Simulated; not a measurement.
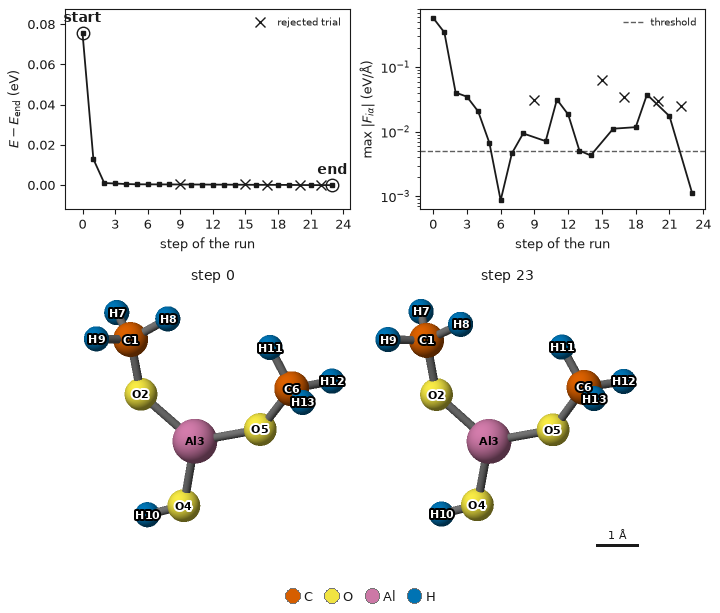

First and last geometry of a relaxation of C₂H₇AlO₃, with the history of the run. Style: ball-and-stick. Shown at a tilt.

The start comes from PBE-D4/def2-SVP.

All numbers below come from RKS PBE0-D4/def2-TZVP.

Input file:
```yaml
crystal:
  periodic: [false, false, false]
  atoms:
    - {symbol: C, position_ang: [0.429745, -0.990456, 1.863445]}
    - {symbol: O, position_ang: [1.124014, -0.066402, 1.074901]}
    - {symbol: Al, position_ang: [0.917639, 0.778764, -0.393824]}
    - {symbol: O, position_ang: [2.152418, 1.840616, -0.914771]}
    - {symbol: O, position_ang: [-0.434144, 0.658727, -1.416399]}
    - {symbol: C, position_ang: [-1.677604, 0.030894, -1.506219]}
    - {symbol: H, position_ang: [1.032104, -1.916494, 2.010990]}
    - {symbol: H, position_ang: [-0.550488, -1.301522, 1.429858]}
    - {symbol: H, position_ang: [0.222940, -0.571812, 2.875510]}
    - {symbol: H, position_ang: [2.950230, 1.948190, -0.374196]}
    - {symbol: H, position_ang: [-1.847423, -0.743236, -0.719803]}
    - {symbol: H, position_ang: [-1.792403, -0.473545, -2.493160]}
    - {symbol: H, position_ang: [-2.506627, 0.771574, -1.421533]}
basis:
  gaussian: {orbitals: def2-TZVP}
hamiltonian: {xc: pbe0, dispersion: d4}
relax: {f_tol: 0.005, max_steps: 150}
```

Run as
```bash
dft run in.yaml --threads 4 --pin off --events-out ev --progress --plain --max-ram 11315MiB
```

Did the run converge, and what did it change?

Answer. It converged. H7 moves most after the best rigid fit: 0.25 Å. By element the largest moves are H 0.25 Å, C 0.06 Å, O 0.04 Å, Al 0.01 Å. Near-neighbour distances that change, for instance: O2–Al3 1.707 → 1.680 Å, Al3–O5 1.699 → 1.673 Å, Al3–O4 1.710 → 1.687 Å, C1–H8 1.116 → 1.097 Å. After 18 accepted moves (23 points after the start) the energy has fallen by 0.076 eV. Largest force component: 0.58 eV/Å at the start, 0.0011 eV/Å at the end. The line search rejected the trial steps at points 9, 15, 17, 20, 22 of the run, counted from 0. The forces were under the threshold at step 6 (counted from 0), but the run went on from there. Cost: 93 s on 4 threads of Arm Neoverse V2 (shared host).

```tsv
step	E − E(0), eV	largest force component, eV/Å	note
0	0.0000	0.5804	
1	-0.0627	0.3454	
2	-0.0746	0.0405	
3	-0.0748	0.0350	
4	-0.0751	0.0207	
5	-0.0752	0.0067	
6	-0.0752	0.0009	
7	-0.0752	0.0046	
8	-0.0753	0.0094	
9	-0.0752	0.0314	rejected
10	-0.0753	0.0072	
11	-0.0753	0.0315	
12	-0.0754	0.0185	
13	-0.0754	0.0051	
14	-0.0754	0.0043	
15	-0.0753	0.0627	rejected
16	-0.0755	0.0112	
17	-0.0755	0.0341	rejected
18	-0.0755	0.0118	
19	-0.0755	0.0377	
20	-0.0755	0.0297	rejected
21	-0.0756	0.0174	
22	-0.0756	0.0254	rejected
23	-0.0756	0.0011
```
